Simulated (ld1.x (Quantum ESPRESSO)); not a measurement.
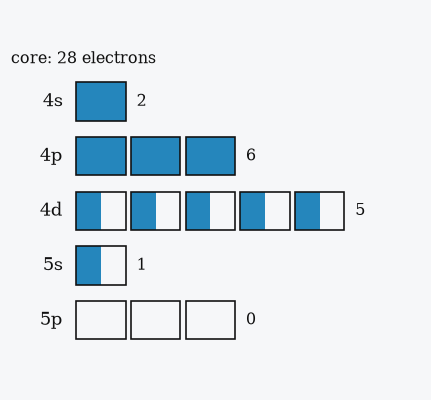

*The valence shells of the reference configuration: a box for each of the 2l + 1 orbitals, shaded by the share of the shell that is filled, with the electron count at the right.*

# Pseudopotential generation for Mo

System: molybdenum (Mo, Z = 42), core [Ar] 3d10, reference valence 4s2 4p6 4d5 5s1 5p0, valence charge 14.
Method: ultrasoft potential, PBEsol, fully relativistic, made with ld1.x (Quantum ESPRESSO) 7.5.

## The input
```
 &input
   title='Mo', zed=42., rel=2, dft='PBESOL', iswitch=3,
   config='[Kr] 4d5 5s1 5p0', rel_dist='average',
   nld=5, rlderiv=3.10, eminld=-7.0, emaxld=5.0, deld=0.02
 /
 &inputp
   pseudotype=3, tm=.true., lloc=-1, rcloc=1.35,
   nlcc=.true., rcore=1.55,
   file_pseudopw='Mo.UPF', file_wfcaegen='ae.wfc', file_wfcncgen='nc.wfc', file_beta='beta', file_chi='chi', file_wfcusgen='us.wfc'
 /
6
4S  1  0   2.00   0.00  1.45  1.60  0.0
5S  2  0   1.00   0.00  1.45  1.60  0.0
4P  2  1   6.00   0.00  2.30  2.45  0.0
5P  3  1   0.00   0.00  2.30  2.45  0.0
4D  3  2   5.00   0.00  2.55  2.85  0.0
4D  3  2   0.00   0.60  2.55  2.85  0.0
 &test
   configts(1)='4s2 4p6 4d5 5s1 5p0'
 /
```

Hardware: 1 CPU thread, shared host.

Command:
```bash
ld1.x < Mo.in > Mo.out
```

## Log
```
     Program LD1 v.7.5
     --------------------------- All-electron run ----------------------------

     Mo
     dirac relativistic calculation

     atomic number is 42.00
     dft =PBESOL   lsd =0 sic =0 latt =0  beta=0.20 tr2=1.0E-14
     Exchange-correlation= PBESOL
                           (   1   4  10   8   0   0   0)
     mesh =1229 r(mesh) = 100.71859 a.u. xmin = -7.00 dx = 0.01250
     1 Ry =  13.60569312 eV, c = 137.03599908

     n l j   nl                  e(Ry)          e(Ha)          e(eV)
     Spin orbit split results
     1 0 0.5 1S 1( 2.00)     -1455.3277      -727.6639    -19800.7427
     2 0 0.5 2S 1( 2.00)      -205.5135      -102.7568     -2796.1540
     2 1 0.5 2P 1( 2.00)      -189.0945       -94.5472     -2572.7615
     2 1 1.5 2P 1( 4.00)      -181.2700       -90.6350     -2466.3037
     3 0 0.5 3S 1( 2.00)       -34.9633       -17.4816      -475.6998
     3 1 0.5 3P 1( 2.00)       -28.7169       -14.3584      -390.7132
     3 1 1.5 3P 1( 4.00)       -27.4282       -13.7141      -373.1791
     4 0 0.5 4S 1( 2.00)        -4.7238        -2.3619       -64.2701
     4 1 0.5 4P 1( 2.00)        -2.9507        -1.4754       -40.1469
     4 1 1.5 4P 1( 4.00)        -2.7673        -1.3836       -37.6510
     3 2 1.5 3D 1( 4.00)       -16.3765        -8.1882      -222.8134
     3 2 2.5 3D 1( 6.00)       -16.1324        -8.0662      -219.4925
     4 2 1.5 4D 1( 2.00)        -0.2862        -0.1431        -3.8933
     4 2 2.5 4D 1( 3.00)        -0.2711        -0.1356        -3.6891
     5 0 0.5 5S 1( 1.00)        -0.3027        -0.1514        -4.1186
     5 1 0.5 5P 1( 0.00)        -0.0793        -0.0396        -1.0788
     5 1 1.5 5P 1( 0.00)        -0.0721        -0.0360        -0.9808
     Averaged results
     1 0     1S 1( 2.00)     -1455.3277      -727.6639    -19800.7427
     2 0     2S 1( 2.00)      -205.5135      -102.7568     -2796.1540
     2 1     2P 1( 6.00)      -183.8781       -91.9391     -2501.7896
     3 0     3S 1( 2.00)       -34.9633       -17.4816      -475.6998
     3 1     3P 1( 6.00)       -27.8577       -13.9289      -379.0238
     4 0     4S 1( 2.00)        -4.7238        -2.3619       -64.2701
     4 1     4P 1( 6.00)        -2.8284        -1.4142       -38.4830
     3 2     3D 1(10.00)       -16.2300        -8.1150      -220.8209
     4 2     4D 1( 5.00)        -0.2771        -0.1386        -3.7708
     5 0     5S 1( 1.00)        -0.3027        -0.1514        -4.1186
     5 1     5P 1( 0.00)        -0.0745        -0.0372        -1.0135

     final scf error:  9.5E-15 reached in  29 iterations

     Etot =   -8094.042193 Ry,   -4047.021096 Ha, -110125.054196 eV

     Ekin =    8392.285649 Ry,    4196.142825 Ha,  114182.863147 eV
     Encl =  -19561.176317 Ry,   -9780.588158 Ha, -266143.362093 eV
     Eh   =    3317.793595 Ry,    1658.896797 Ha,   45140.881493 eV
     Exc  =    -242.945120 Ry,    -121.472560 Ha,   -3305.436743 eV

     normalization and overlap integrals

     s(1S/1S) =  1.000000  <r> =   0.0352  <r2> =    0.0017  r(max) =   0.0229
     s(2S/2S) =  1.000000  <r> =   0.1535  <r2> =    0.0278  r(max) =   0.1303
     s(2P/2P) =  1.000000  <r> =   0.1308  <r2> =    0.0210  r(max) =   0.1015
     s(2P/2P) =  1.000000  <r> =   0.1354  <r2> =    0.0224  r(max) =   0.1054
     s(3S/3S) =  1.000000  <r> =   0.4290  <r2> =    0.2110  r(max) =   0.3819
     s(3P/3P) =  1.000000  <r> =   0.4236  <r2> =    0.2091  r(max) =   0.3724
     s(3P/3P) =  1.000000  <r> =   0.4341  <r2> =    0.2194  r(max) =   0.3819
     s(4S/4S) =  1.000000  <r> =   1.1073  <r2> =    1.3916  r(max) =   0.9874
     s(4P/4P) =  1.000000  <r> =   1.2166  <r2> =    1.7006  r(max) =   1.0511
     s(4P/4P) =  1.000000  <r> =   1.2483  <r2> =    1.7909  r(max) =   1.0777
     s(3D/3D) =  1.000000  <r> =   0.4134  <r2> =    0.2057  r(max) =   0.3206
     s(3D/3D) =  1.000000  <r> =   0.4169  <r2> =    0.2090  r(max) =   0.3246
     s(4D/4D) =  1.000000  <r> =   1.9813  <r2> =    4.9673  r(max) =   1.3838
     s(4D/4D) =  1.000000  <r> =   2.0132  <r2> =    5.1409  r(max) =   1.3838
     s(5S/5S) =  1.000000  <r> =   3.5664  <r2> =   14.6566  r(max) =   2.9295
     s(5P/5P) =  1.000000  <r> =   5.1936  <r2> =   32.1025  r(max) =   3.9544
     s(5P/5P) =  1.000000  <r> =   5.3773  <r2> =   34.4376  r(max) =   4.1055

     ------------------------ End of All-electron run ------------------------

     --------------------- Generating US pseudopotential ---------------------

      Generating local potential from pseudized AE potential:
      Matching radius rcloc =   1.3500

      Local pseudo, rcloc= 1.367 Estimated cut-off energy=    13.38 Ry

      Computing core charge for nlcc:

       r > 1.57 : true rho core
       r < 1.57 : rho core = a sin(br)/r    a=   0.03  b=   1.86

      Integrated core pseudo-charge :   0.03

     Fully relativistic calculation: |psi|^2

     Wfc 4S LC norm =  0.99971052 SC norm =  0.00028947 missing  0.00000000

     Wfc 5S LC norm =  0.99997048 SC norm =  0.00002762 missing  0.00000189

     Wfc 4P LC norm =  0.99975823 SC norm =  0.00024176 missing  0.00000001

     Wfc 4P LC norm =  0.99976863 SC norm =  0.00023134 missing  0.00000004

     Wfc 5P LC norm =  0.99998667 SC norm =  0.00001308 missing  0.00000025

     Wfc 5P LC norm =  0.99998759 SC norm =  0.00000991 missing  0.00000250

     Wfc 4D LC norm =  0.99989390 SC norm =  0.00010608 missing  0.00000001

     Wfc 4D LC norm =  0.99989661 SC norm =  0.00010170 missing  0.00000169

      Wfc   4S  rcut= 1.437  Using Troullier-Martins method
      Wfc-us  4S rcutus= 1.588  Estimated cut-off energy=    21.07 Ry

      Wfc   5S  rcut= 1.437  Using Troullier-Martins method
      Wfc-us  5S rcutus= 1.588  Estimated cut-off energy=    40.59 Ry

      Wfc   4P  rcut= 2.310  Using Troullier-Martins method
      Wfc-us  4P rcutus= 2.429  Estimated cut-off energy=    14.99 Ry

      Wfc   4P  rcut= 2.310  Using Troullier-Martins method
      Wfc-us  4P rcutus= 2.429  Estimated cut-off energy=    14.91 Ry

      Wfc   5P  rcut= 2.310  Using Troullier-Martins method
      Wfc-us  5P rcutus= 2.429  Estimated cut-off energy=    28.16 Ry

      Wfc   5P  rcut= 2.310  Using Troullier-Martins method
      Wfc-us  5P rcutus= 2.429  Estimated cut-off energy=    28.04 Ry

      Wfc   4D  rcut= 2.553  Using Troullier-Martins method
      Wfc-us  4D rcutus= 2.822  Estimated cut-off energy=    14.71 Ry

      Wfc   4D  rcut= 2.553  Using Troullier-Martins method
      Wfc-us  4D rcutus= 2.822  Estimated cut-off energy=    14.69 Ry

      Wfc   4D  rcut= 2.553  Using Troullier-Martins method
      Wfc-us  4D rcutus= 2.822  Estimated cut-off energy=    26.27 Ry

      Wfc   4D  rcut= 2.553  Using Troullier-Martins method
      Wfc-us  4D rcutus= 2.822  Estimated cut-off energy=    26.16 Ry

     ------------------- End of pseudopotential generation -------------------

     --------------------------- All-electron run ----------------------------

     Mo
     dirac relativistic calculation

     atomic number is 42.00
     dft =PBESOL   lsd =0 sic =0 latt =0  beta=0.20 tr2=1.0E-14
     Exchange-correlation= PBESOL
                           (   1   4  10   8   0   0   0)
     mesh =1229 r(mesh) = 100.71859 a.u. xmin = -7.00 dx = 0.01250
     1 Ry =  13.60569312 eV, c = 137.03599908

     n l j   nl                  e(Ry)          e(Ha)          e(eV)
     Spin orbit split results
     1 0 0.5 1S 1( 2.00)     -1455.3277      -727.6639    -19800.7427
     2 0 0.5 2S 1( 2.00)      -205.5135      -102.7568     -2796.1540
     2 1 0.5 2P 1( 2.00)      -189.0945       -94.5472     -2572.7615
     2 1 1.5 2P 1( 4.00)      -181.2700       -90.6350     -2466.3037
     3 0 0.5 3S 1( 2.00)       -34.9633       -17.4816      -475.6998
     3 1 0.5 3P 1( 2.00)       -28.7169       -14.3584      -390.7132
     3 1 1.5 3P 1( 4.00)       -27.4282       -13.7141      -373.1791
     4 0 0.5 4S 1( 2.00)        -4.7238        -2.3619       -64.2701
     4 1 0.5 4P 1( 2.00)        -2.9507        -1.4754       -40.1469
     4 1 1.5 4P 1( 4.00)        -2.7673        -1.3836       -37.6510
     3 2 1.5 3D 1( 4.00)       -16.3765        -8.1882      -222.8134
     3 2 2.5 3D 1( 6.00)       -16.1324        -8.0662      -219.4925
     4 2 1.5 4D 1( 2.00)        -0.2862        -0.1431        -3.8933
     4 2 2.5 4D 1( 3.00)        -0.2711        -0.1356        -3.6891
     5 0 0.5 5S 1( 1.00)        -0.3027        -0.1514        -4.1186
     5 1 0.5 5P 1( 0.00)        -0.0793        -0.0396        -1.0788
     5 1 1.5 5P 1( 0.00)        -0.0721        -0.0360        -0.9808
     Averaged results
     1 0     1S 1( 2.00)     -1455.3277      -727.6639    -19800.7427
     2 0     2S 1( 2.00)      -205.5135      -102.7568     -2796.1540
     2 1     2P 1( 6.00)      -183.8781       -91.9391     -2501.7896
     3 0     3S 1( 2.00)       -34.9633       -17.4816      -475.6998
     3 1     3P 1( 6.00)       -27.8577       -13.9289      -379.0238
     4 0     4S 1( 2.00)        -4.7238        -2.3619       -64.2701
     4 1     4P 1( 6.00)        -2.8284        -1.4142       -38.4830
     3 2     3D 1(10.00)       -16.2300        -8.1150      -220.8209
     4 2     4D 1( 5.00)        -0.2771        -0.1386        -3.7708
     5 0     5S 1( 1.00)        -0.3027        -0.1514        -4.1186
     5 1     5P 1( 0.00)        -0.0745        -0.0372        -1.0135

     final scf error:  9.5E-15 reached in  29 iterations

     Etot =   -8094.042193 Ry,   -4047.021096 Ha, -110125.054196 eV

     Ekin =    8392.285649 Ry,    4196.142825 Ha,  114182.863147 eV
     Encl =  -19561.176317 Ry,   -9780.588158 Ha, -266143.362093 eV
     Eh   =    3317.793595 Ry,    1658.896797 Ha,   45140.881493 eV
     Exc  =    -242.945120 Ry,    -121.472560 Ha,   -3305.436743 eV

     normalization and overlap integrals

     s(1S/1S) =  1.000000  <r> =   0.0352  <r2> =    0.0017  r(max) =   0.0229
     s(2S/2S) =  1.000000  <r> =   0.1535  <r2> =    0.0278  r(max) =   0.1303
     s(2P/2P) =  1.000000  <r> =   0.1308  <r2> =    0.0210  r(max) =   0.1015
     s(2P/2P) =  1.000000  <r> =   0.1354  <r2> =    0.0224  r(max) =   0.1054
     s(3S/3S) =  1.000000  <r> =   0.4290  <r2> =    0.2110  r(max) =   0.3819
     s(3P/3P) =  1.000000  <r> =   0.4236  <r2> =    0.2091  r(max) =   0.3724
     s(3P/3P) =  1.000000  <r> =   0.4341  <r2> =    0.2194  r(max) =   0.3819
     s(4S/4S) =  1.000000  <r> =   1.1073  <r2> =    1.3916  r(max) =   0.9874
     s(4P/4P) =  1.000000  <r> =   1.2166  <r2> =    1.7006  r(max) =   1.0511
     s(4P/4P) =  1.000000  <r> =   1.2483  <r2> =    1.7909  r(max) =   1.0777
     s(3D/3D) =  1.000000  <r> =   0.4134  <r2> =    0.2057  r(max) =   0.3206
     s(3D/3D) =  1.000000  <r> =   0.4169  <r2> =    0.2090  r(max) =   0.3246
     s(4D/4D) =  1.000000  <r> =   1.9813  <r2> =    4.9673  r(max) =   1.3838
     s(4D/4D) =  1.000000  <r> =   2.0132  <r2> =    5.1409  r(max) =   1.3838
     s(5S/5S) =  1.000000  <r> =   3.5664  <r2> =   14.6566  r(max) =   2.9295
     s(5P/5P) =  1.000000  <r> =   5.1936  <r2> =   32.1025  r(max) =   3.9544
     s(5P/5P) =  1.000000  <r> =   5.3773  <r2> =   34.4376  r(max) =   4.1055

     ------------------------ End of All-electron run ------------------------

     Computing logarithmic derivative in   3.09906

 %%%%%%%%%%%%%%%%%%%%%%%%%%%%%%%%%%%%%%%%%%%%%%%%%%%%%%%%%%%%%%%%%%%%%%%%%%%%%%
     Error in routine normalize (5):
     negative norm?
 %%%%%%%%%%%%%%%%%%%%%%%%%%%%%%%%%%%%%%%%%%%%%%%%%%%%%%%%%%%%%%%%%%%%%%%%%%%%%%

     stopping ...
```

## What the run reported

```
 quantity                value
  outcome  ended with an error
wall time               0.71 s
```

## What went wrong

The generator stopped with the message “normalize: negative norm?”.
